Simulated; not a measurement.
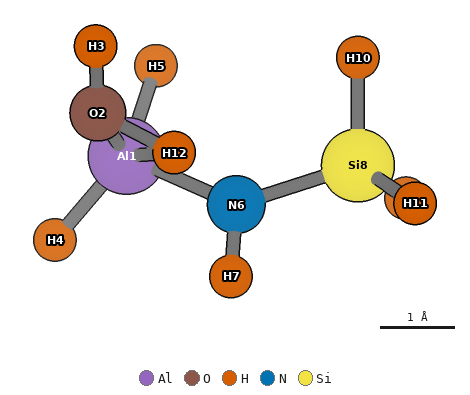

The starting structure (ball-and-stick view, seen at a tilt; atoms are numbered from 1 in the order of the input). Sticks mark near contacts.

## Run report: AlSiNH8O, molecular dynamics (part 1 of 5)

- system: AlSiNH8O
- method: RHF/6-31G*

It belongs to a series of runs on one base structure; here: dynamics from the highest image of the converged band. Figures and captions count atoms from 1; the log counts them from 0 in places.

Input:
```yaml
crystal:
  periodic: [false, false, false]
  atoms:
    - { symbol: Al, position_ang: [-0.023936, 0.140755, 0.034091] }
    - { symbol: O, position_ang: [-0.381569, 0.287149, 1.886938] }
    - { symbol: H, position_ang: [-1.247269, 0.194034, 2.263968] }
    - { symbol: H, position_ang: [1.259925, -0.737796, -0.261706] }
    - { symbol: H, position_ang: [-1.378047, -0.010359, -0.783765] }
    - { symbol: "N", position_ang: [0.400461, 2.00767, 0.462229] }
    - { symbol: H, position_ang: [1.390171, 2.174568, 0.538592] }
    - { symbol: Si, position_ang: [-0.47003, 3.416288, -0.102264] }
    - { symbol: H, position_ang: [-0.26174, 3.669569, -1.541193] }
    - { symbol: H, position_ang: [-1.904882, 3.184147, 0.142824] }
    - { symbol: H, position_ang: [-0.035727, 4.617554, 0.639635] }
    - { symbol: H, position_ang: [-0.059256, 1.371922, 1.56235] }
basis:
  gaussian: { orbitals: "6-31G*" }
hamiltonian:
  xc: hf
md:
  timestep: 0.5
  n_steps: 200
  ensemble: nve
  temperature: 300.0
  initial_velocities: maxwell_boltzmann
  seed: 6144
```

Hardware: 1 thread of Arm Neoverse V2, 24 GiB of memory available, shared host.

Command:
```bash
dft run input.yaml --threads 1 --pin off --max-ram 2048MiB --backend cpu --events-out ev --progress --plain --runs-dir out
```

What the program printed:
```
Engine: dft, aarch64-unknown-linux-gnu
Functional definition: HF
  exchange = exact_x
  correlation = 0
914 factors; integrals over basis functions are off by at most 7.0e-4 eV
mean field evaluation 1: about -18087.2697 eV, gradient 3.9e1 eV
mean field evaluation 2: about -18087.3356 eV, gradient 3.9e1 eV
mean field evaluation 4: about -18090.5944 eV, gradient 3.0e0 eV
mean field evaluation 8: about -18090.6299 eV, gradient 8.5e-2 eV
mean field -18090.62990717 eV, -664.8183868192 hartree, gradient 1.5e-5 eV, S^2 0.000000; 0 other end points of the search recorded, 0 dependent functions left out
the calculation of the forces begins
reference -18090.62990717 eV, -664.8183868192 hartree; 25, 25 occupied and 59, 59 virtual orbitals, 914 factors
md step     0: t =     0.00 fs  T =   300.0 K  F+E_penalty+E_count = -18090.62990717 eV  E_kin = 0.387780 eV  conserved = -18090.24212717 eV  (33 SCF iters)
these checks for a lower state are left out or cut short: starts, cluster_reference, orbital_swaps, neighbouring_geometries, increment
914 factors; integrals over basis functions are off by at most 6.8e-4 eV
mean field evaluation 16: about -18090.6243 eV, gradient 2.6e-4 eV
mean field -18090.62434598 eV, -664.8181824490 hartree, gradient 1.5e-5 eV, S^2 0.000000; 0 other end points of the search recorded, 0 dependent functions left out
the calculation of the forces begins
reference -18090.62434598 eV, -664.8181824490 hartree; 25, 25 occupied and 59, 59 virtual orbitals, 914 factors
md step     1: t =     0.50 fs  T =   295.8 K  F+E_penalty+E_count = -18090.62434598 eV  E_kin = 0.382340 eV  conserved = -18090.24200635 eV  (33 SCF iters)
[... from here on the SCF iterations and repeated set-up lines of each step are left out, up to the last step ...]
md step     2: t =     1.00 fs  T =   284.6 K  F+E_penalty+E_count = -18090.60954010 eV  E_kin = 0.367836 eV  conserved = -18090.24170415 eV  (31 SCF iters)
md step     3: t =     1.50 fs  T =   269.9 K  F+E_penalty+E_count = -18090.59015758 eV  E_kin = 0.348862 eV  conserved = -18090.24129531 eV  (32 SCF iters)
md step     4: t =     2.00 fs  T =   256.6 K  F+E_penalty+E_count = -18090.57255844 eV  E_kin = 0.331682 eV  conserved = -18090.24087667 eV  (32 SCF iters)
md step     5: t =     2.50 fs  T =   249.7 K  F+E_penalty+E_count = -18090.56331747 eV  E_kin = 0.322795 eV  conserved = -18090.24052249 eV  (31 SCF iters)
md step     6: t =     3.00 fs  T =   253.6 K  F+E_penalty+E_count = -18090.56810350 eV  E_kin = 0.327837 eV  conserved = -18090.24026625 eV  (32 SCF iters)
md step     7: t =     3.50 fs  T =   271.6 K  F+E_penalty+E_count = -18090.59118468 eV  E_kin = 0.351057 eV  conserved = -18090.24012798 eV  (32 SCF iters)
md step     8: t =     4.00 fs  T =   305.6 K  F+E_penalty+E_count = -18090.63516896 eV  E_kin = 0.395001 eV  conserved = -18090.24016841 eV  (32 SCF iters)
md step     9: t =     4.50 fs  T =   355.6 K  F+E_penalty+E_count = -18090.70019345 eV  E_kin = 0.459657 eV  conserved = -18090.24053614 eV  (29 SCF iters)
md step    10: t =     5.00 fs  T =   418.1 K  F+E_penalty+E_count = -18090.78190176 eV  E_kin = 0.540439 eV  conserved = -18090.24146262 eV  (31 SCF iters)
md step    11: t =     5.50 fs  T =   483.7 K  F+E_penalty+E_count = -18090.86836119 eV  E_kin = 0.625230 eV  conserved = -18090.24313159 eV  (30 SCF iters)
md step    12: t =     6.00 fs  T =   535.9 K  F+E_penalty+E_count = -18090.93799429 eV  E_kin = 0.692669 eV  conserved = -18090.24532508 eV  (31 SCF iters)
md step    13: t =     6.50 fs  T =   554.6 K  F+E_penalty+E_count = -18090.96374582 eV  E_kin = 0.716826 eV  conserved = -18090.24692027 eV  (31 SCF iters)
md step    14: t =     7.00 fs  T =   529.2 K  F+E_penalty+E_count = -18090.93002320 eV  E_kin = 0.684047 eV  conserved = -18090.24597611 eV  (31 SCF iters)
md step    15: t =     7.50 fs  T =   477.4 K  F+E_penalty+E_count = -18090.85883221 eV  E_kin = 0.617037 eV  conserved = -18090.24179522 eV  (32 SCF iters)
md step    16: t =     8.00 fs  T =   446.4 K  F+E_penalty+E_count = -18090.81481954 eV  E_kin = 0.577054 eV  conserved = -18090.23776599 eV  (32 SCF iters)
md step    17: t =     8.50 fs  T =   477.1 K  F+E_penalty+E_count = -18090.85539454 eV  E_kin = 0.616705 eV  conserved = -18090.23868937 eV  (32 SCF iters)
md step    18: t =     9.00 fs  T =   559.6 K  F+E_penalty+E_count = -18090.96702256 eV  E_kin = 0.723340 eV  conserved = -18090.24368259 eV  (33 SCF iters)
md step    19: t =     9.50 fs  T =   641.9 K  F+E_penalty+E_count = -18091.07722924 eV  E_kin = 0.829655 eV  conserved = -18090.24757381 eV  (32 SCF iters)
md step    20: t =    10.00 fs  T =   678.5 K  F+E_penalty+E_count = -18091.12499063 eV  E_kin = 0.877008 eV  conserved = -18090.24798279 eV  (33 SCF iters)
md step    21: t =    10.50 fs  T =   659.1 K  F+E_penalty+E_count = -18091.09809223 eV  E_kin = 0.851972 eV  conserved = -18090.24612046 eV  (32 SCF iters)
md step    22: t =    11.00 fs  T =   600.5 K  F+E_penalty+E_count = -18091.01993976 eV  E_kin = 0.776178 eV  conserved = -18090.24376206 eV  (32 SCF iters)
md step    23: t =    11.50 fs  T =   528.0 K  F+E_penalty+E_count = -18090.92433012 eV  E_kin = 0.682515 eV  conserved = -18090.24181487 eV  (33 SCF iters)
md step    24: t =    12.00 fs  T =   464.4 K  F+E_penalty+E_count = -18090.84080115 eV  E_kin = 0.600316 eV  conserved = -18090.24048507 eV  (33 SCF iters)
md step    25: t =    12.50 fs  T =   425.9 K  F+E_penalty+E_count = -18090.79029450 eV  E_kin = 0.550577 eV  conserved = -18090.23971781 eV  (33 SCF iters)
md step    26: t =    13.00 fs  T =   422.2 K  F+E_penalty+E_count = -18090.78520206 eV  E_kin = 0.545755 eV  conserved = -18090.23944668 eV  (33 SCF iters)
md step    27: t =    13.50 fs  T =   456.7 K  F+E_penalty+E_count = -18090.82998110 eV  E_kin = 0.590299 eV  conserved = -18090.23968172 eV  (32 SCF iters)
md step    28: t =    14.00 fs  T =   526.3 K  F+E_penalty+E_count = -18090.92086078 eV  E_kin = 0.680328 eV  conserved = -18090.24053280 eV  (33 SCF iters)
md step    29: t =    14.50 fs  T =   620.5 K  F+E_penalty+E_count = -18091.04430436 eV  E_kin = 0.802119 eV  conserved = -18090.24218534 eV  (33 SCF iters)
md step    30: t =    15.00 fs  T =   719.5 K  F+E_penalty+E_count = -18091.17476263 eV  E_kin = 0.930001 eV  conserved = -18090.24476167 eV  (32 SCF iters)
md step    31: t =    15.50 fs  T =   794.0 K  F+E_penalty+E_count = -18091.27416856 eV  E_kin = 1.026264 eV  conserved = -18090.24790467 eV  (32 SCF iters)
md step    32: t =    16.00 fs  T =   812.0 K  F+E_penalty+E_count = -18091.29965526 eV  E_kin = 1.049627 eV  conserved = -18090.25002819 eV  (32 SCF iters)
md step    33: t =    16.50 fs  T =   759.1 K  F+E_penalty+E_count = -18091.22937871 eV  E_kin = 0.981209 eV  conserved = -18090.24816997 eV  (32 SCF iters)
md step    34: t =    17.00 fs  T =   667.4 K  F+E_penalty+E_count = -18091.10379547 eV  E_kin = 0.862694 eV  conserved = -18090.24110117 eV  (32 SCF iters)
md step    35: t =    17.50 fs  T =   618.3 K  F+E_penalty+E_count = -18091.03390845 eV  E_kin = 0.799266 eV  conserved = -18090.23464220 eV  (33 SCF iters)
md step    36: t =    18.00 fs  T =   677.8 K  F+E_penalty+E_count = -18091.11305681 eV  E_kin = 0.876122 eV  conserved = -18090.23693506 eV  (33 SCF iters)
md step    37: t =    18.50 fs  T =   822.1 K  F+E_penalty+E_count = -18091.30804043 eV  E_kin = 1.062710 eV  conserved = -18090.24533035 eV  (33 SCF iters)
md step    38: t =    19.00 fs  T =   962.0 K  F+E_penalty+E_count = -18091.49430413 eV  E_kin = 1.243446 eV  conserved = -18090.25085852 eV  (32 SCF iters)
md step    39: t =    19.50 fs  T =  1028.4 K  F+E_penalty+E_count = -18091.58005722 eV  E_kin = 1.329255 eV  conserved = -18090.25080208 eV  (32 SCF iters)
md step    40: t =    20.00 fs  T =  1010.6 K  F+E_penalty+E_count = -18091.55413272 eV  E_kin = 1.306331 eV  conserved = -18090.24780145 eV  (31 SCF iters)
md step    41: t =    20.50 fs  T =   936.0 K  F+E_penalty+E_count = -18091.45440098 eV  E_kin = 1.209921 eV  conserved = -18090.24448046 eV  (33 SCF iters)
md step    42: t =    21.00 fs  T =   840.8 K  F+E_penalty+E_count = -18091.32874734 eV  E_kin = 1.086823 eV  conserved = -18090.24192400 eV  (33 SCF iters)
md step    43: t =    21.50 fs  T =   755.0 K  F+E_penalty+E_count = -18091.21625328 eV  E_kin = 0.975967 eV  conserved = -18090.24028668 eV  (33 SCF iters)
md step    44: t =    22.00 fs  T =   698.9 K  F+E_penalty+E_count = -18091.14286338 eV  E_kin = 0.903428 eV  conserved = -18090.23943547 eV  (33 SCF iters)
md step    45: t =    22.50 fs  T =   683.2 K  F+E_penalty+E_count = -18091.12234285 eV  E_kin = 0.883099 eV  conserved = -18090.23924409 eV  (33 SCF iters)
md step    46: t =    23.00 fs  T =   710.3 K  F+E_penalty+E_count = -18091.15776163 eV  E_kin = 0.918074 eV  conserved = -18090.23968772 eV  (33 SCF iters)
md step    47: t =    23.50 fs  T =   774.4 K  F+E_penalty+E_count = -18091.24181470 eV  E_kin = 1.000951 eV  conserved = -18090.24086373 eV  (33 SCF iters)
md step    48: t =    24.00 fs  T =   860.8 K  F+E_penalty+E_count = -18091.35562696 eV  E_kin = 1.112672 eV  conserved = -18090.24295496 eV  (33 SCF iters)
md step    49: t =    24.50 fs  T =   944.4 K  F+E_penalty+E_count = -18091.46679868 eV  E_kin = 1.220766 eV  conserved = -18090.24603305 eV  (32 SCF iters)
md step    50: t =    25.00 fs  T =   990.7 K  F+E_penalty+E_count = -18091.53007066 eV  E_kin = 1.280575 eV  conserved = -18090.24949521 eV  (32 SCF iters)
md step    51: t =    25.50 fs  T =   965.5 K  F+E_penalty+E_count = -18091.49915292 eV  E_kin = 1.247966 eV  conserved = -18090.25118719 eV  (31 SCF iters)
md step    52: t =    26.00 fs  T =   860.9 K  F+E_penalty+E_count = -18091.36058133 eV  E_kin = 1.112812 eV  conserved = -18090.24776982 eV  (31 SCF iters)
md step    53: t =    26.50 fs  T =   726.2 K  F+E_penalty+E_count = -18091.17812523 eV  E_kin = 0.938749 eV  conserved = -18090.23937615 eV  (30 SCF iters)
md step    54: t =    27.00 fs  T =   654.2 K  F+E_penalty+E_count = -18091.07989785 eV  E_kin = 0.845657 eV  conserved = -18090.23424114 eV  (32 SCF iters)
md step    55: t =    27.50 fs  T =   696.9 K  F+E_penalty+E_count = -18091.13979755 eV  E_kin = 0.900781 eV  conserved = -18090.23901687 eV  (32 SCF iters)
md step    56: t =    28.00 fs  T =   806.3 K  F+E_penalty+E_count = -18091.28950989 eV  E_kin = 1.042159 eV  conserved = -18090.24735042 eV  (30 SCF iters)
md step    57: t =    28.50 fs  T =   890.7 K  F+E_penalty+E_count = -18091.40216911 eV  E_kin = 1.151367 eV  conserved = -18090.25080223 eV  (32 SCF iters)
md step    58: t =    29.00 fs  T =   900.9 K  F+E_penalty+E_count = -18091.41346759 eV  E_kin = 1.164440 eV  conserved = -18090.24902744 eV  (32 SCF iters)
md step    59: t =    29.50 fs  T =   845.1 K  F+E_penalty+E_count = -18091.33781088 eV  E_kin = 1.092395 eV  conserved = -18090.24541583 eV  (30 SCF iters)
md step    60: t =    30.00 fs  T =   759.1 K  F+E_penalty+E_count = -18091.22347218 eV  E_kin = 0.981209 eV  conserved = -18090.24226273 eV  (30 SCF iters)
md step    61: t =    30.50 fs  T =   678.0 K  F+E_penalty+E_count = -18091.11666160 eV  E_kin = 0.876414 eV  conserved = -18090.24024752 eV  (32 SCF iters)
md step    62: t =    31.00 fs  T =   626.0 K  F+E_penalty+E_count = -18091.04845597 eV  E_kin = 0.809178 eV  conserved = -18090.23927795 eV  (34 SCF iters)
md step    63: t =    31.50 fs  T =   615.3 K  F+E_penalty+E_count = -18091.03438073 eV  E_kin = 0.795290 eV  conserved = -18090.23909068 eV  (32 SCF iters)
md step    64: t =    32.00 fs  T =   648.4 K  F+E_penalty+E_count = -18091.07758293 eV  E_kin = 0.838075 eV  conserved = -18090.23950814 eV  (32 SCF iters)
md step    65: t =    32.50 fs  T =   720.1 K  F+E_penalty+E_count = -18091.17128718 eV  E_kin = 0.930756 eV  conserved = -18090.24053131 eV  (32 SCF iters)
md step    66: t =    33.00 fs  T =   817.4 K  F+E_penalty+E_count = -18091.29893015 eV  E_kin = 1.056593 eV  conserved = -18090.24233692 eV  (31 SCF iters)
md step    67: t =    33.50 fs  T =   918.3 K  F+E_penalty+E_count = -18091.43212206 eV  E_kin = 1.187014 eV  conserved = -18090.24510821 eV  (31 SCF iters)
md step    68: t =    34.00 fs  T =   990.9 K  F+E_penalty+E_count = -18091.52936325 eV  E_kin = 1.280838 eV  conserved = -18090.24852544 eV  (30 SCF iters)
md step    69: t =    34.50 fs  T =   999.9 K  F+E_penalty+E_count = -18091.54337328 eV  E_kin = 1.292468 eV  conserved = -18090.25090573 eV  (31 SCF iters)
md step    70: t =    35.00 fs  T =   927.9 K  F+E_penalty+E_count = -18091.44843122 eV  E_kin = 1.199358 eV  conserved = -18090.24907312 eV  (30 SCF iters)
md step    71: t =    35.50 fs  T =   806.7 K  F+E_penalty+E_count = -18091.28456305 eV  E_kin = 1.042791 eV  conserved = -18090.24177253 eV  (31 SCF iters)
md step    72: t =    36.00 fs  T =   720.0 K  F+E_penalty+E_count = -18091.16587135 eV  E_kin = 0.930701 eV  conserved = -18090.23517041 eV  (33 SCF iters)
md step    73: t =    36.50 fs  T =   735.4 K  F+E_penalty+E_count = -18091.18796285 eV  E_kin = 0.950541 eV  conserved = -18090.23742185 eV  (33 SCF iters)
md step    74: t =    37.00 fs  T =   830.7 K  F+E_penalty+E_count = -18091.31914349 eV  E_kin = 1.073783 eV  conserved = -18090.24536082 eV  (33 SCF iters)
md step    75: t =    37.50 fs  T =   922.0 K  F+E_penalty+E_count = -18091.44185261 eV  E_kin = 1.191774 eV  conserved = -18090.25007826 eV  (32 SCF iters)
md step    76: t =    38.00 fs  T =   949.0 K  F+E_penalty+E_count = -18091.47607591 eV  E_kin = 1.226644 eV  conserved = -18090.24943204 eV  (32 SCF iters)
md step    77: t =    38.50 fs  T =   907.5 K  F+E_penalty+E_count = -18091.41942888 eV  E_kin = 1.173057 eV  conserved = -18090.24637204 eV  (32 SCF iters)
md step    78: t =    39.00 fs  T =   825.7 K  F+E_penalty+E_count = -18091.31078452 eV  E_kin = 1.067343 eV  conserved = -18090.24344164 eV  (32 SCF iters)
md step    79: t =    39.50 fs  T =   735.4 K  F+E_penalty+E_count = -18091.19210775 eV  E_kin = 0.950640 eV  conserved = -18090.24146768 eV  (32 SCF iters)
md step    80: t =    40.00 fs  T =   660.0 K  F+E_penalty+E_count = -18091.09343475 eV  E_kin = 0.853085 eV  conserved = -18090.24034991 eV  (33 SCF iters)
md step    81: t =    40.50 fs  T =   613.2 K  F+E_penalty+E_count = -18091.03246882 eV  E_kin = 0.792657 eV  conserved = -18090.23981175 eV  (33 SCF iters)
md step    82: t =    41.00 fs  T =   602.0 K  F+E_penalty+E_count = -18091.01783904 eV  E_kin = 0.778107 eV  conserved = -18090.23973183 eV  (32 SCF iters)
md step    83: t =    41.50 fs  T =   627.0 K  F+E_penalty+E_count = -18091.05062981 eV  E_kin = 0.810423 eV  conserved = -18090.24020668 eV  (33 SCF iters)
md step    84: t =    42.00 fs  T =   682.0 K  F+E_penalty+E_count = -18091.12297934 eV  E_kin = 0.881500 eV  conserved = -18090.24147894 eV  (33 SCF iters)
md step    85: t =    42.50 fs  T =   751.2 K  F+E_penalty+E_count = -18091.21483479 eV  E_kin = 0.971064 eV  conserved = -18090.24377086 eV  (32 SCF iters)
md step    86: t =    43.00 fs  T =   808.2 K  F+E_penalty+E_count = -18091.29165837 eV  E_kin = 1.044720 eV  conserved = -18090.24693799 eV  (32 SCF iters)
md step    87: t =    43.50 fs  T =   819.1 K  F+E_penalty+E_count = -18091.30863431 eV  E_kin = 1.058810 eV  conserved = -18090.24982400 eV  (32 SCF iters)
md step    88: t =    44.00 fs  T =   758.8 K  F+E_penalty+E_count = -18091.23052320 eV  E_kin = 0.980767 eV  conserved = -18090.24975593 eV  (32 SCF iters)
md step    89: t =    44.50 fs  T =   639.7 K  F+E_penalty+E_count = -18091.07112527 eV  E_kin = 0.826818 eV  conserved = -18090.24430773 eV  (33 SCF iters)
md step    90: t =    45.00 fs  T =   529.8 K  F+E_penalty+E_count = -18090.92142075 eV  E_kin = 0.684837 eV  conserved = -18090.23658390 eV  (32 SCF iters)
md step    91: t =    45.50 fs  T =   511.7 K  F+E_penalty+E_count = -18090.89658463 eV  E_kin = 0.661391 eV  conserved = -18090.23519352 eV  (33 SCF iters)
md step    92: t =    46.00 fs  T =   599.6 K  F+E_penalty+E_count = -18091.01687955 eV  E_kin = 0.775039 eV  conserved = -18090.24184097 eV  (33 SCF iters)
md step    93: t =    46.50 fs  T =   724.4 K  F+E_penalty+E_count = -18091.18487196 eV  E_kin = 0.936383 eV  conserved = -18090.24848900 eV  (33 SCF iters)
md step    94: t =    47.00 fs  T =   807.7 K  F+E_penalty+E_count = -18091.29407318 eV  E_kin = 1.043997 eV  conserved = -18090.25007653 eV  (32 SCF iters)
md step    95: t =    47.50 fs  T =   819.6 K  F+E_penalty+E_count = -18091.30741540 eV  E_kin = 1.059352 eV  conserved = -18090.24806357 eV  (32 SCF iters)
md step    96: t =    48.00 fs  T =   773.6 K  F+E_penalty+E_count = -18091.24511929 eV  E_kin = 0.999935 eV  conserved = -18090.24518410 eV  (32 SCF iters)
md step    97: t =    48.50 fs  T =   698.9 K  F+E_penalty+E_count = -18091.14620636 eV  E_kin = 0.903448 eV  conserved = -18090.24275827 eV  (32 SCF iters)
md step    98: t =    49.00 fs  T =   623.2 K  F+E_penalty+E_count = -18091.04653594 eV  E_kin = 0.805509 eV  conserved = -18090.24102719 eV  (33 SCF iters)
md step    99: t =    49.50 fs  T =   567.1 K  F+E_penalty+E_count = -18090.97290781 eV  E_kin = 0.732988 eV  conserved = -18090.23991988 eV  (33 SCF iters)
md step   100: t =    50.00 fs  T =   544.2 K  F+E_penalty+E_count = -18090.94287063 eV  E_kin = 0.703468 eV  conserved = -18090.23940288 eV  (33 SCF iters)
md step   101: t =    50.50 fs  T =   561.0 K  F+E_penalty+E_count = -18090.96467675 eV  E_kin = 0.725141 eV  conserved = -18090.23953591 eV  (33 SCF iters)
md step   102: t =    51.00 fs  T =   615.6 K  F+E_penalty+E_count = -18091.03618773 eV  E_kin = 0.795737 eV  conserved = -18090.24045107 eV  (33 SCF iters)
md step   103: t =    51.50 fs  T =   696.8 K  F+E_penalty+E_count = -18091.14296967 eV  E_kin = 0.900649 eV  conserved = -18090.24232101 eV  (33 SCF iters)
md step   104: t =    52.00 fs  T =   782.2 K  F+E_penalty+E_count = -18091.25627006 eV  E_kin = 1.011055 eV  conserved = -18090.24521461 eV  (33 SCF iters)
md step   105: t =    52.50 fs  T =   839.3 K  F+E_penalty+E_count = -18091.33345700 eV  E_kin = 1.084821 eV  conserved = -18090.24863598 eV  (34 SCF iters)
md step   106: t =    53.00 fs  T =   833.4 K  F+E_penalty+E_count = -18091.32796166 eV  E_kin = 1.077204 eV  conserved = -18090.25075797 eV  (32 SCF iters)
md step   107: t =    53.50 fs  T =   750.4 K  F+E_penalty+E_count = -18091.21846803 eV  E_kin = 0.969933 eV  conserved = -18090.24853478 eV  (32 SCF iters)
md step   108: t =    54.00 fs  T =   626.0 K  F+E_penalty+E_count = -18091.05056553 eV  E_kin = 0.809227 eV  conserved = -18090.24133850 eV  (32 SCF iters)
md step   109: t =    54.50 fs  T =   542.0 K  F+E_penalty+E_count = -18090.93623742 eV  E_kin = 0.700572 eV  conserved = -18090.23566499 eV  (33 SCF iters)
md step   110: t =    55.00 fs  T =   556.5 K  F+E_penalty+E_count = -18090.95785195 eV  E_kin = 0.719281 eV  conserved = -18090.23857114 eV  (33 SCF iters)
md step   111: t =    55.50 fs  T =   640.5 K  F+E_penalty+E_count = -18091.07394549 eV  E_kin = 0.827899 eV  conserved = -18090.24604622 eV  (33 SCF iters)
md step   112: t =    56.00 fs  T =   713.4 K  F+E_penalty+E_count = -18091.17212590 eV  E_kin = 0.922162 eV  conserved = -18090.24996358 eV  (32 SCF iters)
```

The run behind this (12 atoms in its input) needed 5.5 min (wall time) on one thread of Arm Neoverse V2. The machine was shared, so the time is rough. The program was a development build.
